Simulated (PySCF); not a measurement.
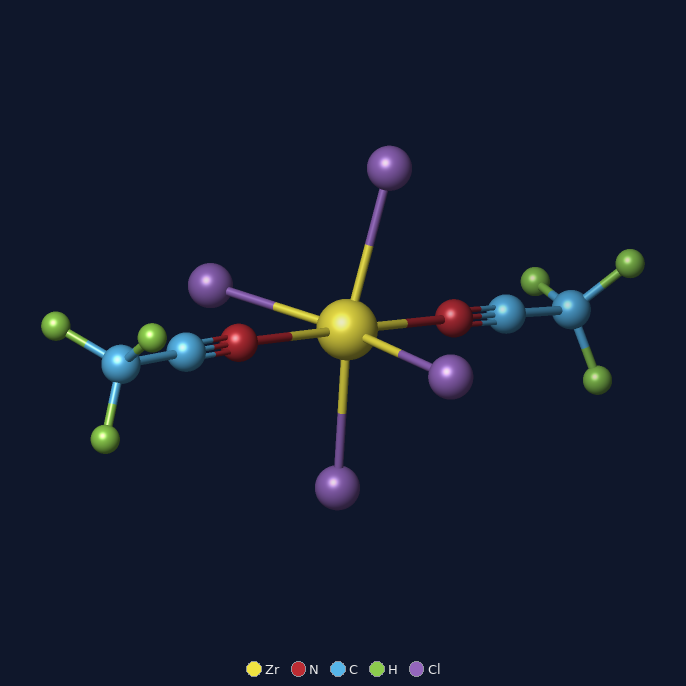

The species is neutral and a spin singlet. Computed geometry: PBE0-D3(BJ)/def2-SVP optimisation. No frequency run is at hand to confirm it as a minimum. Properties computed with PBE0/def2-SVPD, gas phase, core potentials on Zr (PySCF 2.14.0). Excitations: vertical, linear response.

**Estimate the HOMO–LUMO gap.**

5.22 eV.

**Give the dipole moment at this level.**

0.35 D.

**What is the HOMO energy (Kohn–Sham orbital)?**

−7.38 eV.

**Estimate the lowest vertical singlet excitation.**

3.99 eV.

Timing: the TDDFT PBE0/def2-SVPD run behind this (17 atoms in its input) took 2.8 min of wall time on one thread of Arm Neoverse V2, with a peak memory of 1.6 GiB. The host was shared with other jobs.
